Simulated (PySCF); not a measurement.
**NMR shielding calculation of C5H9BCl2S**

The run: NMR shielding calculation of C5H9BCl2S. Method and program: GIAO PBE0/pcSseg-1 NMR shielding, non-relativistic, gas phase (PySCF 2.14.0).

The geometry comes from this level: PBE0-D3(BJ)/def2-SVP. It belongs to a series of runs on one base structure; here: H on C replaced by BCl2. Figures and captions count atoms from 1; the log counts them from 0 in places.

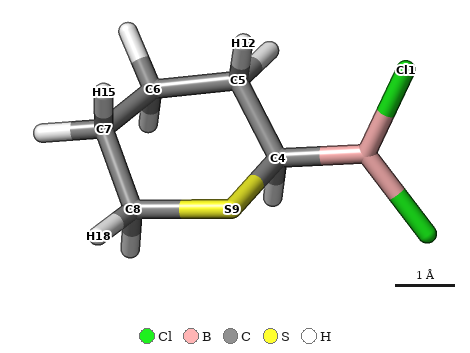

The input geometry (stick view, seen at a tilt; atoms are numbered from 1 in the order of the input).

The input
```
{"job": {"kind": "nmr", "xc": "PBE0", "basis": "pcSseg-1"}, "charge": 0, "multiplicity": 1}
Cl     5.498916     1.365882     0.904307
B      4.900698     0.216614    -0.270363
Cl     6.062162    -0.747863    -1.152712
C      3.360463     0.035814    -0.524077
C      2.478354     1.233346    -0.181479
C      0.999291     0.983216    -0.455988
C      0.425873    -0.191412     0.329952
C      1.147631    -1.498288     0.045410
S      2.910296    -1.439164     0.475676
H      3.224179    -0.251596    -1.582825
H      2.818683     2.106622    -0.764274
H      2.626231     1.489201     0.880572
H      0.427325     1.895243    -0.221802
H      0.856170     0.800545    -1.536949
H      0.485073     0.020105     1.411021
H     -0.643071    -0.314630     0.085340
H      1.051467    -1.781159    -1.017057
H      0.736634    -2.324914     0.644949
```

The first line tells a small driver script what to run in PySCF; the rest is the geometry in Å.

Launched with:
```bash
OMP_NUM_THREADS=1 python <driver script> task.json out
```

Output
```
coarse grid: 16968 points
cycle   1  E = -1538.5973628418  dE =  1.077e+00  |g| = 3.803e-01  |ddm| = 3.910e+00
cycle   2  E = -1538.5884603127  dE =  8.903e-03  |g| = 4.478e-01  |ddm| = 8.018e-01
cycle   3  E = -1538.6389482562  dE = -5.049e-02  |g| = 6.274e-02  |ddm| = 4.468e-01
cycle   4  E = -1538.6398333505  dE = -8.851e-04  |g| = 2.601e-02  |ddm| = 1.066e-01
cycle   5  E = -1538.6399922995  dE = -1.589e-04  |g| = 8.956e-03  |ddm| = 3.542e-02
cycle   6  E = -1538.6400123100  dE = -2.001e-05  |g| = 1.924e-03  |ddm| = 1.178e-02
cycle   7  E = -1538.6400130416  dE = -7.315e-07  |g| = 6.284e-04  |ddm| = 2.637e-03
final grid: 150840 points
cycle   8  E = -1538.6937931698  dE = -5.629e-05  |g| = 8.594e-03  |ddm| = 3.406e-02
cycle   9  E = -1538.6937808395  dE =  1.233e-05  |g| = 1.081e-02  |ddm| = 1.740e-02
cycle  10  E = -1538.6938102174  dE = -2.938e-05  |g| = 1.172e-03  |ddm| = 1.138e-02
cycle  11  E = -1538.6938105083  dE = -2.909e-07  |g| = 2.448e-04  |ddm| = 1.645e-03
cycle  12  E = -1538.6938105214  dE = -1.306e-08  |g| = 9.383e-05  |ddm| = 3.163e-04
cycle  13  E = -1538.6938105236  dE = -2.200e-09  |g| = 2.556e-05  |ddm| = 1.248e-04
cycle  14  E = -1538.6938105238  dE = -1.646e-10  |g| = 7.231e-06  |ddm| = 3.510e-05
```

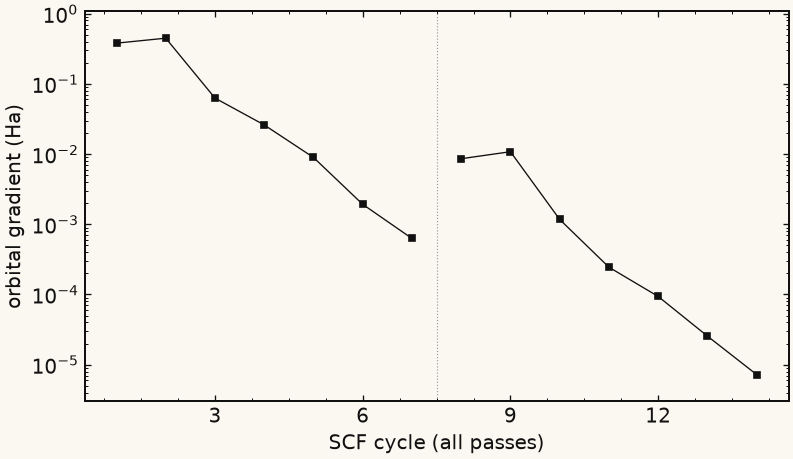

Convergence of the self-consistent field: orbital gradient against the SCF cycle. The dotted line marks the change from a coarse to the final integration grid. The first 7 cycles use a coarse grid, the final grid takes over at cycle 8, and the field converges after 14 cycles in all.

```
converged SCF energy = -1538.6938105238

GIAO shielding tensors (ppm)
atom      isotropic    diamagn.    paramagn.     s11        s22        s33       span
  0 Cl     672.267    1144.413    -472.147    365.209    722.741    928.850    563.641
  1 B       38.059     190.474    -152.416     -2.202     34.703     81.675     83.877
  2 Cl     659.515    1143.434    -483.919    373.737    743.641    861.168    487.431
  3 C      141.347     251.083    -109.736    129.075    140.214    154.753     25.678
  4 C      153.371     247.461     -94.089    143.473    154.202    162.439     18.965
  5 C      156.852     246.038     -89.186    150.644    157.228    162.683     12.039
  6 C      155.547     247.020     -91.474    144.502    156.568    165.570     21.068
  7 C      148.470     246.460     -97.990    140.303    148.354    156.754     16.451
  8 S      477.189    1054.879    -577.690    326.159    487.125    618.283    292.124
  9 H       28.671      30.245      -1.575     25.096     27.951     32.965      7.869
 10 H       29.612      29.843      -0.231     24.072     29.332     35.434     11.362
 11 H       29.539      30.396      -0.857     24.822     29.826     33.968      9.146
 12 H       29.576      31.289      -1.713     24.381     27.560     36.787     12.407
 13 H       30.182      31.711      -1.530     26.463     28.231     35.851      9.388
 14 H       29.790      31.110      -1.321     26.714     27.328     35.327      8.612
 15 H       29.553      32.118      -2.565     24.526     27.089     37.045     12.519
 16 H       28.631      29.799      -1.169     23.239     27.637     35.016     11.777
 17 H       28.855      28.920      -0.065     23.380     26.539     36.648     13.268
```

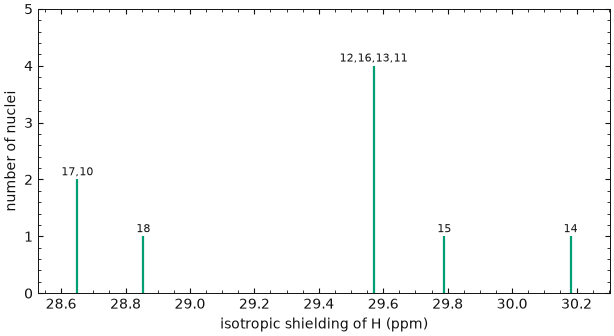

Isotropic shieldings of the hydrogen nuclei in this fixed geometry, labelled by atom number; shielding grows to the right, so chemical shift grows to the left. The least shielded is H17 (28.6 ppm), the most shielded H14 (30.2 ppm).

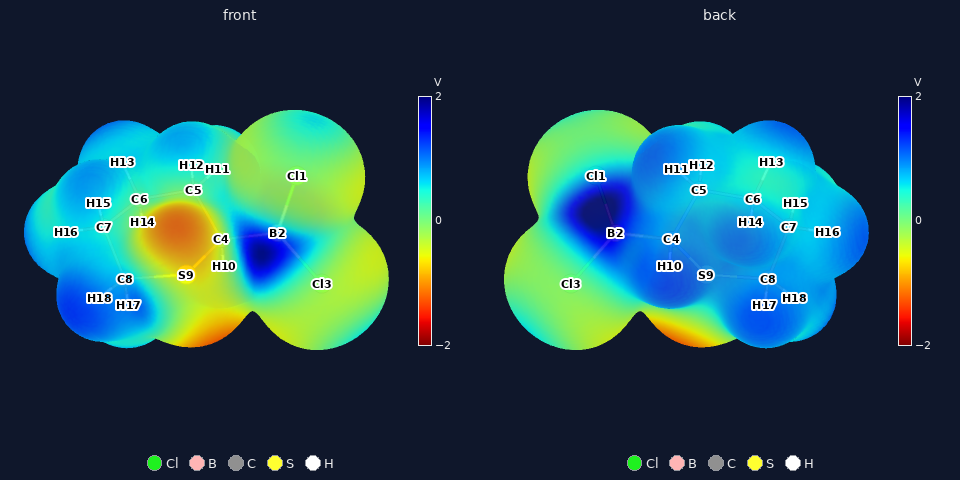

The molecular electrostatic potential painted on the density surface at 0.004 e/bohr³, seen at a tilt and from behind; red is negative and blue positive. Its dipole moment is 3.06 D.

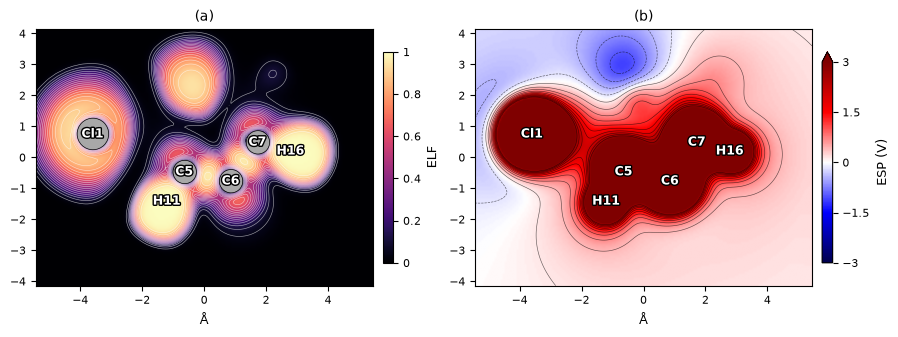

(a) ELF; (b) molecular electrostatic potential on the plane of atoms C6, C7 and H16. Grey discs, where drawn, cover atomic cores. The section cuts through Cl, C and H sites. C–H (1.10 Å): the ELF climbs to about 1 towards the hydrogen, as it does in any bond to H; a covalent bond by its length.

Key numbers

| quantity | value |
| --- | --- |
| outcome | converged |
| total energy | −1538.693811 hartree |
| HOMO | −6.60 eV |
| LUMO | −1.59 eV |
| dipole moment | 3.06 D |
| isotropic shielding, Cl | 659.5 to 672.3 ppm |
| isotropic shielding, B | 38.1 ppm |
| isotropic shielding, C | 141.3 to 156.9 ppm |
| isotropic shielding, S | 477.2 ppm |
| isotropic shielding, H | 28.6 to 30.2 ppm |
| hardware | 1 CPU thread, shared host |
| wall time | 54 s |
| peak memory | 1 GiB |

Hardware used: one thread of Arm Neoverse V1. The machine was shared with other jobs.
